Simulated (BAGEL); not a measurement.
# AlBr2 (SMILES [Br][Al][Br]) at UHF/6-31G(d) (density fitting with qzvpp-jkfit, spherical functions)

What is the energy change on altering one bond length of AlBr2 at UHF/6-31G* (density fitting with qzvpp-jkfit, spherical functions)? 

Program for the calculation: BAGEL 1.2.2.

5 further runs of the same task are left out: 1 for a known fault of the program, 1 that didn't finish, 3 set aside as unsound or not needed.

### 1 The structure to begin with

The species is AlBr2 (3 atoms), meant as a doublet with charge 0. As SMILES, `[Br][Al][Br]`. The shape is that of a PBE0-D4/def2-TZVP optimisation.

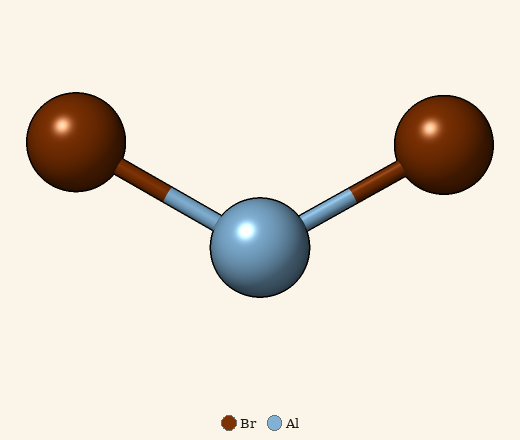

Viewed from a chosen angle; bromine brown, aluminium light blue.

### 2 A single-point energy at UHF/6-31G(d) (density fitting with qzvpp-jkfit, spherical functions)

hf.json reads:

```json
{ "bagel": [

{
  "title": "molecule",
  "basis": "6-31gs.json",
  "df_basis": "qzvpp-jkfit",
  "angstrom": true,
  "geometry": [
    { "atom": "Br", "xyz": [       0.607000,       1.799800,       0.519400 ] },
    { "atom": "Al", "xyz": [       0.569000,      -0.451900,       0.265200 ] },
    { "atom": "Br", "xyz": [      -1.186900,      -1.412700,      -0.797800 ] }
  ]
},

{
  "title": "uhf",
  "nopen": 1
},

{
  "title": "print",
  "file": "orbitals.molden",
  "orbitals": true
}

]}
```

The basis set 6-31G* is read from a file made from the Basis Set Exchange's data (not shown).

Started as:

```bash
$ BAGEL_NUM_THREADS=1 BAGEL hf.json > hf.out
```

Log:

```text
* using 1 threads per process

  ===============================================================
  ===============================================================

  *** Geometry ***

  { "atom" : "Br", "xyz" : [      1.147064,      3.401129,      0.981524 ] },
  { "atom" : "Al", "xyz" : [      1.075254,     -0.853967,      0.501155 ] },
  { "atom" : "Br", "xyz" : [     -2.242916,     -2.669616,     -1.507624 ] },

  Number of auxiliary basis functions:      660

  Since a DF basis is specified, we compute 2- and 3-index integrals:
    o Being stored without compression. Storage requirement is 0.036 GB

  Number of basis functions:       82
  Number of electrons      :       83

    * METHOD: MOLECULE                             0.70

  *** Open-shell HF ***

  === Nuclear Repulsion ===
   378.3520252201

      * DIIS with orbital gradients will be used.

  === UHF iteration (6-31gs.json) ===
      0      -5386.16463666          0.01171355           0.41
      1      -5386.21446483          0.00699897           0.38
      2      -5386.22455872          0.00393638           0.41
      3      -5386.22698313          0.00072954           0.47
      4      -5386.22798938          0.00021467           0.40
      5      -5386.22807378          0.00006717           0.39
      6      -5386.22809232          0.00002064           0.42
      7      -5386.22809477          0.00000873           0.55
      8      -5386.22809536          0.00000460           0.46
      9      -5386.22809555          0.00000108           0.38
     10      -5386.22809555          0.00000038           0.38
     11      -5386.22809555          0.00000011           0.38
     12      -5386.22809555          0.00000004           0.39
     13      -5386.22809555          0.00000002           0.40
     14      -5386.22809555          0.00000001           0.45
    * SCF iteration converged.

    * S^2 (UHF) is 0.7545

    * Permanent dipole moment:
           (   -0.588025,     0.441829,    -0.276850) a.u.

    * METHOD: UHF                                  6.78

    * METHOD: PRINT                                0.01

  ===============================================================
```

It took 7.8 s on 1 thread of Intel Xeon Platinum 8259CL at 2.50GHz (Skylake/Cascade Lake), shared host; peak memory 0.18 GiB.

### 3 The distorted shape

calc.json reads:

```json
{ "bagel": [

{
  "title": "molecule",
  "basis": "6-31gs.json",
  "df_basis": "qzvpp-jkfit",
  "angstrom": "true",
  "geometry": [
    { "atom": "Br", "xyz": [    1.484944,    2.280197,    1.050896 ] },
    { "atom": "Al", "xyz": [    1.446944,    0.028497,    0.796696 ] },
    { "atom": "Br", "xyz": [   -1.186900,   -1.412700,   -0.797800 ] }
  ]
},
{ "title": "uhf", "nopen": 1 },
{ "title": "print", "file": "orbitals.molden", "orbitals": "true" }

]}
```

The basis set 6-31G* is read from a file made from the Basis Set Exchange's data (not shown).

Started as:

```bash
$ BAGEL_NUM_THREADS=1 BAGEL calc.json > calc.out
```

Log:

```text
* using 1 threads per process

  ===============================================================
  ===============================================================

  *** Geometry ***

  { "atom" : "Br", "xyz" : [      2.806137,      4.308948,      1.985906 ] },
  { "atom" : "Al", "xyz" : [      2.734328,      0.053852,      1.505537 ] },
  { "atom" : "Br", "xyz" : [     -2.242916,     -2.669616,     -1.507624 ] },

  Number of auxiliary basis functions:      660

  Since a DF basis is specified, we compute 2- and 3-index integrals:
    o Being stored without compression. Storage requirement is 0.036 GB

  Number of basis functions:       82
  Number of electrons      :       83

    * METHOD: MOLECULE                             0.67

  *** Open-shell HF ***

  === Nuclear Repulsion ===
   308.8579947880

      * DIIS with orbital gradients will be used.

  === UHF iteration (6-31gs.json) ===
      0      -5386.04585866          0.01383598           0.41
      1      -5386.11693293          0.00999766           0.39
      2      -5386.13545927          0.00626954           0.40
      3      -5386.14229853          0.00088942           0.43
      4      -5386.14566549          0.00068733           0.39
      5      -5386.14853048          0.00062601           0.39
      6      -5386.15072463          0.00060706           0.40
      7      -5386.15601349          0.00035704           0.42
      8      -5386.15675937          0.00013148           0.40
      9      -5386.15670480          0.00017145           0.39
     10      -5386.15680618          0.00014232           0.39
     11      -5386.15684289          0.00004891           0.40
     12      -5386.15686766          0.00002668           0.39
     13      -5386.15687692          0.00002116           0.39
     14      -5386.15688364          0.00001700           0.39
     15      -5386.15688654          0.00001435           0.47
[... 18 lines of this table left out ...]
     34      -5386.15689223          0.00000003           0.39
     35      -5386.15689223          0.00000002           0.39
     36      -5386.15689223          0.00000002           0.62
     37      -5386.15689223          0.00000002           0.66
     38      -5386.15689223          0.00000001           0.52
     39      -5386.15689223          0.00000001           0.41
     40      -5386.15689223          0.00000001           0.48
     41      -5386.15689223          0.00000001           0.46
    * SCF iteration converged.

    * S^2 (UHF) is 0.9032

    * Permanent dipole moment:
           (   -0.699534,     0.280384,    -0.354764) a.u.

    * METHOD: UHF                                 19.38

    * METHOD: PRINT                                0.01

  ===============================================================
```

Run time: 20 s. Hardware: 1 thread of Intel Xeon Platinum 8259CL at 2.50GHz (Skylake/Cascade Lake), shared host; peak memory 0.18 GiB.

### 4 What came out

At UHF/6-31G* (density fitting with qzvpp-jkfit, spherical functions):

| quantity | value |
| --- | --- |
| first shape: total energy | -5386.22810 Eh |
| first shape: dipole moment | 2.00 D |
| first shape: ⟨S²⟩ | 0.754 |
| distorted shape: total energy | -5386.15689 Eh |
| distorted shape: dipole moment | 2.12 D |
| distorted shape: ⟨S²⟩ | 0.903 |
| energy change with the Al2–Br3 bond stretched from 2.266 to 3.400 Å | 1.938 eV |

In words: With the Al2–Br3 bond stretched from 2.266 to 3.400 Å the energy rises by 1.94 eV (187 kJ/mol). The first shape isn't relaxed at this level, so the change isn't measured from a minimum. ⟨S²⟩ (distorted shape) is 0.90 where a pure doublet has 0.75: the reference is spin-contaminated.
